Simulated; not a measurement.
Run report: MgO, single-point calculation

The run: single-point calculation of MgO (slab, 2 atoms in the cell). Method and program: DFT LDA, scalar-relativistic, plane waves, PAW, PAW set soft_1, no spin polarisation.

Figures and captions count atoms from 1; the log counts them from 0 in places.

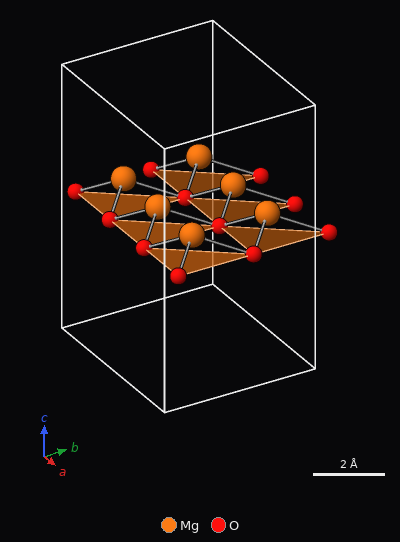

Fig. 1: The structure as given in the input (polyhedral view of the 3 × 2 repeat of the cell, with the vacuum cut short, seen slightly off an axis; polyhedra are completed across the faces of the cell).

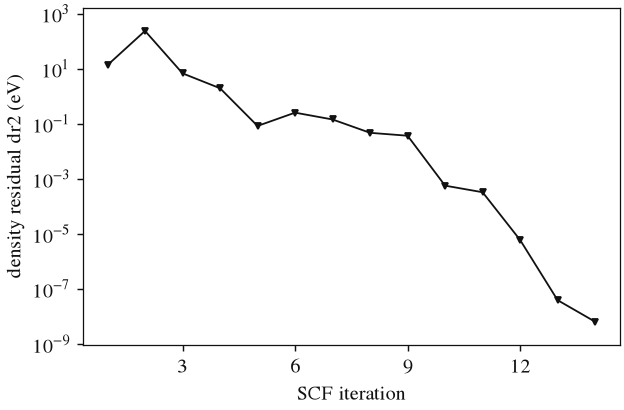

Fig. 2: Convergence of the self-consistent field: density residual dr2 against the SCF iteration. The residual falls unevenly and jumps up by a factor of two or more 2 times on the way down.

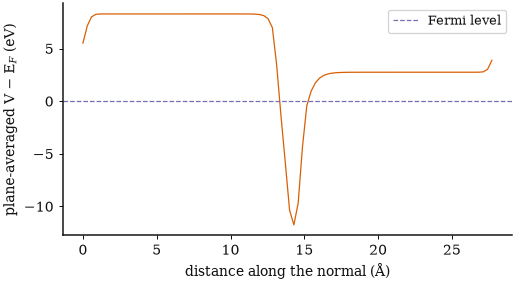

Fig. 3: Plane average of the electrostatic potential energy of an electron across the cell, from the Fermi level. The vacuum level lies 2.76 eV above the Fermi level on the upper side and 8.30 eV on the lower.

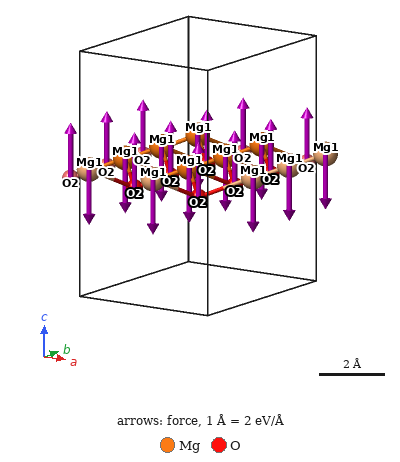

Fig. 4: Forces on the atoms as pink arrows (ball-and-stick view of the 2 × 3 repeat of the cell, with the vacuum cut short, seen slightly off an axis; neighbours outside the cell are drawn fainter; atoms are numbered from 1 in the order of the input). The largest act on Mg1 (3.50 eV/Å); O2 (3.50 eV/Å). The geometry is not a stationary point of this energy.

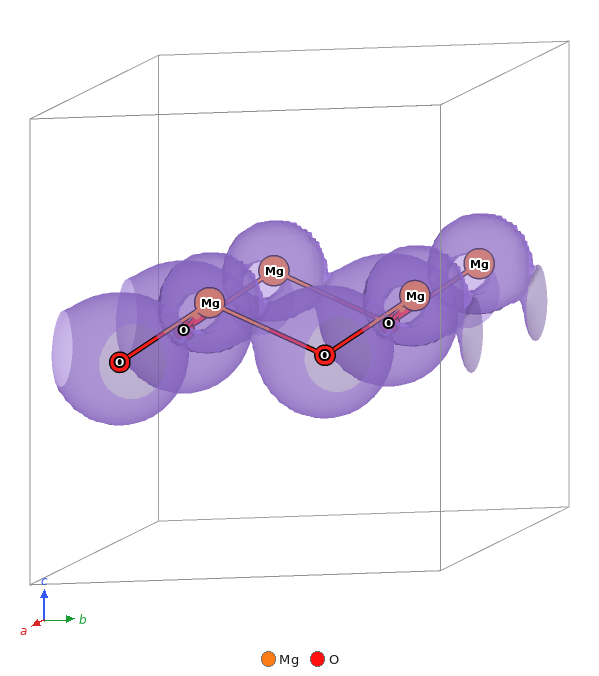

Fig. 5: Isosurface of the valence pseudo-density at 0.3 e/Å³ (purple), seen slightly off an axis. Sticks mark near contacts. At this value the density is joined into sheets; it holds about 85 % of the electrons treated as valence (semicore included). On the grid the lowest density along these lines, outside the cores, is 0.4 e/Å³ (Mg–O, 1.96 Å). Core electrons are frozen (PAW), so the fields are smoothed inside the atomic spheres.

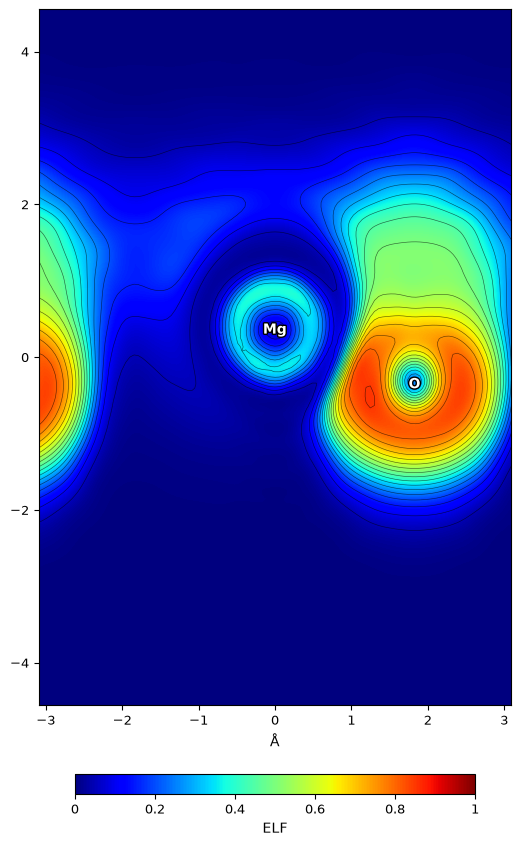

Fig. 6: ELF on the (110) plane of the calculation cell, a cut from vacuum to vacuum. Mg–O (1.96 Å): the ELF is about 0.40 at the midpoint.

These pictures come from the run below.

Input:
```yaml
crystal:
  lattice:
    - [3.166, 0.0, 0.0]
    - [-1.583, 2.7418364284, 0.0]
    - [0.0, 0.0, 28.0]
  atoms:
    - { symbol: Mg, position: [0.3333333333, 0.6666666667, 0.51275] }
    - { symbol: O, position: [0.6666666667, 0.3333333333, 0.48725] }
  periodic: [true, true, false]
basis:
  ecutwfc: 420
kpoints:
  mp_grid: { grid: [9, 9, 1] }
hamiltonian:
  xc: lda
  pseudopotentials: { kind: paw, paw: { folder: soft_1 } }
scf:
  occupations: { method: gaussian, width: 0.02 }
output:
  forces: true
  stress: true
  eigenvalues: true
  write_density: true
  write_potential: true
  elf: true
  volumetric_format: npy
```

Command:
```bash
dft run input.yaml --threads 1 --pin off --max-ram 3072MiB --backend cpu --events-out ev --progress --plain --runs-dir out
```

The program's output:
```
Warning: [file] the record states the generating functional pbe (its physics header spells it `PBE`), which answers neither for hamiltonian.xc's functional nor for the lda family's — results may be inconsistent (PPs are generated against a specific XC)
Warning: [file] the record states the generating functional pbe (its physics header spells it `PBE`), which answers neither for hamiltonian.xc's functional nor for the lda family's — results may be inconsistent (PPs are generated against a specific XC)
Engine: dft, x86_64-unknown-linux-gnu
Pseudopotentials: kind: paw
Pseudopotential: Mg, paw, valence charge 10, recommended cutoff 420 eV (normal), [file]
Pseudopotential: O, paw, valence charge 6, recommended cutoff 420 eV (normal), [file]
Functional definition: SPW92
  exchange = slater_x
  correlation = pw_c
Crystal: 2 atoms, lattice volume = 243.058 Å³
Basis set: ecut = 420 eV, 4689 PW (Γ)
Bands: 12, of which v1, the nominal top of the filled ones, is band 8 counted from 1 (7 counted from 0)
Symmetry: 6 space group operations
Space group: P3m1 (ITA 156), of the structure as read, at distance tolerance 6.2e-5 Å
k-points: 12 of 81 (time reversal used)
Non-local potential: Mg, projectors of the file, l = 0: 3, l = 1: 2, l = 2: 1
Non-local potential: O, projectors of the file, l = 0: 2, l = 1: 2, l = 2: 1
PAW form: soft (Blöchl's): semilocal exchange-correlation on the pseudo side does not see the compensation charge
PAW frozen core: Mg, regenerated for the run's functional, and the local potential with it (the file was generated under x = pbe(κ = 0.804, μ = 0.2195149727645171), c = pbe(β = 0.06672455060314922))
PAW frozen core: O, regenerated for the run's functional, and the local potential with it (the file was generated under x = pbe(κ = 0.804, μ = 0.2195149727645171), c = pbe(β = 0.06672455060314922))
PAW one-centre angular grid: Mg, 110 points (default); XC on 64 Gauss nodes
PAW one-centre angular grid: O, 110 points (default); XC on 64 Gauss nodes
Initial density: superposition of atomic densities (neutral atoms: chi_scale 0, normalization atom)
Initial wavefunctions: pseudopotential atomic-orbital guess
Functional: x = slater, c = lda
SCF iter   1: F=—  HF=-2461.194004 eV  |F-HF|=—  |Δ(HF+E_count)|=         —  Δρ=5.66e-2  dr2=1.36e1  ethr=3.10e-3  ⟨swp⟩=9.2  Hψ=1252  notcnv=0
preconditioner: auto → none  [insulator: Δε(μ)=6.121 eV  Ē_g=15.962 eV  σ=0.020 eV  W_gap=1.00  n_scr=14 (ndim 8)  ℏωp=6.7 eV  f_vac=0.807  D(μ)=0.00/eV (n_scr^D=0)  ε∞_Penn≈1.2]
SCF iter   2: F=—  HF=-2465.363957 eV  |F-HF|=—  |Δ(HF+E_count)|=    4.17e0  Δρ=1.41e-1  dr2=2.37e2  ethr=3.10e-3  ⟨swp⟩=7.0  Hψ=618  notcnv=0  defer=1  recentre
preconditioner: auto → LDOS  [insulator: Δε(μ)=0.038 eV  Ē_g=6.503 eV  σ=0.020 eV  W_gap=0.67  n_scr=14 (ndim 8)  ℏωp=6.7 eV  f_vac=0.825  D(μ)=11.05/eV (n_scr^D=114)  ε∞_Penn≈2.1  β→1.0]
SCF iter   3: F=—  HF=-2459.169202 eV  |F-HF|=—  |Δ(HF+E_count)|=    6.19e0  Δρ=3.57e-2  dr2=6.82e0  ethr=3.10e-3  ⟨swp⟩=3.8  Hψ=484  notcnv=0  defer=1
SCF iter   4: F=—  HF=-2457.974885 eV  |F-HF|=—  |Δ(HF+E_count)|=    1.19e0  Δρ=1.86e-2  dr2=1.96e0  ethr=3.10e-3  ⟨swp⟩=4.8  Hψ=465  notcnv=0
SCF iter   5: F=—  HF=-2457.577959 eV  |F-HF|=—  |Δ(HF+E_count)|=   3.97e-1  Δρ=3.35e-3  dr2=8.38e-2  ethr=3.10e-3  ⟨swp⟩=4.8  Hψ=465  notcnv=0
SCF iter   6: F=—  HF=-2457.592992 eV  |F-HF|=—  |Δ(HF+E_count)|=   1.50e-2  Δρ=3.65e-3  dr2=2.55e-1  ethr=5.24e-4  ⟨swp⟩=4.3  Hψ=337  notcnv=0  recentre
SCF iter   7: F=—  HF=-2457.571471 eV  |F-HF|=—  |Δ(HF+E_count)|=   2.15e-2  Δρ=2.74e-3  dr2=1.44e-1  ethr=5.24e-4  ⟨swp⟩=2.7  Hψ=217  notcnv=0
SCF iter   8: F=—  HF=-2457.546196 eV  |F-HF|=—  |Δ(HF+E_count)|=   2.53e-2  Δρ=1.33e-3  dr2=4.72e-2  ethr=5.24e-4  ⟨swp⟩=3.7  Hψ=246  notcnv=0
SCF iter   9: F=—  HF=-2457.537991 eV  |F-HF|=—  |Δ(HF+E_count)|=   8.21e-3  Δρ=1.36e-3  dr2=3.70e-2  ethr=2.95e-4  ⟨swp⟩=4.3  Hψ=226  notcnv=0
SCF iter  10: F=—  HF=-2457.527480 eV  |F-HF|=—  |Δ(HF+E_count)|=   1.05e-2  Δρ=2.41e-4  dr2=5.69e-4  ethr=2.31e-4  ⟨swp⟩=4.5  Hψ=321  notcnv=0  defer=1
SCF iter  11: F=—  HF=-2457.527606 eV  |F-HF|=—  |Δ(HF+E_count)|=   1.26e-4  Δρ=1.59e-4  dr2=3.28e-4  ethr=3.56e-6  ⟨swp⟩=5.2  Hψ=347  notcnv=0
SCF iter  12: F=—  HF=-2457.527558 eV  |F-HF|=—  |Δ(HF+E_count)|=   4.75e-5  Δρ=2.04e-5  dr2=6.06e-6  ethr=2.05e-6  ⟨swp⟩=2.7  Hψ=214  notcnv=0
SCF iter  13: F=—  HF=-2457.527557 eV  |F-HF|=—  |Δ(HF+E_count)|=   1.33e-6  Δρ=2.28e-6  dr2=3.95e-8  ethr=6.25e-10  ⟨swp⟩=17.3  Hψ=1812  notcnv=0
SCF iter  14: F=-2457.527557 eV  HF=-2457.527557 eV  |F-HF|=3.77e-9  |Δ(HF+E_count)|=   3.05e-9  Δρ=1.24e-6  dr2=6.50e-9  ethr=2.47e-10  ⟨swp⟩=9.7  Hψ=1056  notcnv=0
SCF 1 converged in 14 iterations: F = -2457.527557 eV  dr2 = 6.50e-9
  greatest PAW one-centre occupation: 1.000 electrons in one spin orbital (limit 2), on the Mg atom at site 0 (counted from 0), in its partial waves of l = 1
WARN: The output density's exchange-correlation potential varies sharply where the density is thin. Do not read a vacuum level from v_tot or v_xc, or from such a field of the output density. On a cell that repeats whose density bears no net charge and no dipole along the vacuum's axis use v_es (v_loc + v_h of the components); under efield.dipole_correction with no amplitude use v_es + v_field, which holds any external_charges[].barrier, or the levels of the report's work_function block, which leave it out; under a non-zero efield.amplitude the vacuum is tilted and has no level; on a cell that repeats and bears such a dipole with no correction it is tilted too, and efield.dipole_correction with no amplitude gives each side of its ramp a level where efield: is served; in a cell that repeats whose density bears a net charge (total_charge, or a fill off its count) it is curved and has none; of a slab under crystal.periodic whose density bears no net charge use v_es, which has a level on each side, short of where the two are joined; of another it falls or rises all the way out and has none; of a slab beside external_charges read slab_vacuum_level instead, which it has where they leave it neutral. The grid or the basis barely resolves most such structure, and the values can differ between equally converged runs; as a rule a tighter scf.convergence.dr2_threshold does not remove it. Where the density itself ripples (under the LDA too) a higher basis.ecutwfc lessens it. The files hold the spikes' plane waves up to the density's cutoff. Files: v_tot_of_output_density and the like, and their columns of v_z.tsv (output.write_potential); v_xc_of_output_density and the like, and their columns of v_comp_z.tsv (output.write_potential_components). Measured: with its Gaussian average of σ = 0.25 Å subtracted twice, the exchange-correlation potential is over 0.1 eV at 311 of the grid points where the equally averaged density (valence and model cores) is under 1e-3 e/Å³, and 0.307 eV at the most among them, at an averaged density of 8.1e-5 e/Å³. The input density's (outcome.potential() and, of a run that writes arrays, v_tot and v_xc) is over 0.1 eV, so measured, at 308 points of its own thin density, 0.307 eV at the most. See output.write_potential in the manual, Limitations
SCF converged after 14 iterations
Free energy (F): -2457.527557 eV
Harris-Foulkes:  -2457.527557 eV  (|F-HF|=3.77e-9)
Internal energy: -2457.527557 eV  (E = F + TS)
E sigma→0 (E₀):  -2457.527557 eV
Fermi energy:    -5.526532 eV
--- Per-component energies (eV) ---
  E_band       = -513.316629
  E_kinetic    = 236.888607
  E_local      = -18977.735883  (includes V_loc(G=0)·N_el)
  E_nonlocal   = 249.721796
  E_hartree    = 9094.339812
  E_xc         = -96.325504
  E_vxc        = -124.199771  (∫ρ·V_xc dr)
  E_paw        = -430.394366  (= ΣΔE_a)
  E_vpaw       = -86.673626  (= ΣTr[D̂ρ^β])
  E_aug_tail   = 0.000564  (compensation charges beyond the density's cutoff)
  E_ewald      = 7465.730017
  E_core_change = 0.247401  (= ΣΔE_core)
  E_smearing   = -0.000000  (= −TS)
  E_closure    = -0.000000  (closes the sum)
  Σ components = -2457.527557   (vs F -2457.527557, Δ=0.00e0)
--- Forces (eV/Å), atoms counted from 1 ---
  atom   1  Mg    -0.00000000    -0.00000000    -3.49582290
  atom   2  O      0.00000000     0.00000000     3.49568599
  max |Σ_I F_I| component: 1.37e-4 eV/Å
--- 2D stress c σ (N/m, compression-positive) ---
       -0.459731       0.000000       0.000000
        0.000000      -0.459731       0.000000
        0.000000       0.000000       0.000000
  P = ½ c Tr σ = -0.4597 N/m
--- Band table (eV; the first three rows and the last of 12) ---
  k-point 0: bands = ["-78.0512", "-45.5581", "-45.4197", "-45.4197", "-21.2947", "-8.1867", "-6.0032", "-6.0032", "-5.0502", "-2.7614 (-2.8158°?)", "-2.0635", "-0.8723"]
  k-point 1: bands = ["-78.0508", "-45.5575", "-45.4243", "-45.4207", "-21.2369", "-8.0580", "-6.3695", "-6.0494", "-4.8296", "-2.5095 (-2.5662°?)", "-1.8078", "-0.6056"]
  k-point 2: bands = ["-78.0500", "-45.5560", "-45.4359", "-45.4233", "-21.0871", "-7.7892", "-6.9948", "-6.1625", "-4.3030", "-1.7761 (-1.8297°?)", "-1.0697", "0.1471"]
  k-point 11: bands = ["-78.0480", "-45.5523", "-45.4511", "-45.4424", "-20.7102", "-7.7353", "-7.5471", "-6.4692", "-0.3899", "-0.3822", "0.9472", "3.5812"]
  ° read free of the cell's end (the report's vacuum.weakly_bound_levels)
  °? not known for the slab's own: over its row's bound_up_to_ev there, or no deeper under its free states than its continued_xc_part_ev in size
```

Key numbers:

| quantity | value |
| --- | --- |
| outcome | converged |
| electrons treated | 16 |
| free energy | −2457.5276 eV |
| work function, top face | 2.76 eV |
| work function, bottom face | 8.30 eV |
| Fermi energy | −5.527 eV |
| gap on the k-point mesh | 0.95 eV |
| work function (upper face) | 2.76 eV |
| largest force (length of the vector) | 3.496 eV/Å |
| hardware | 1 thread of Intel Xeon (Sapphire Rapids), 32 GiB of memory available, shared host |
| wall time | 5 s |
| peak memory | 0.43 GiB |

Notes:

Warnings of the run: the PAW datasets were made with another functional; the exchange-correlation potential is rough where the density is thin.
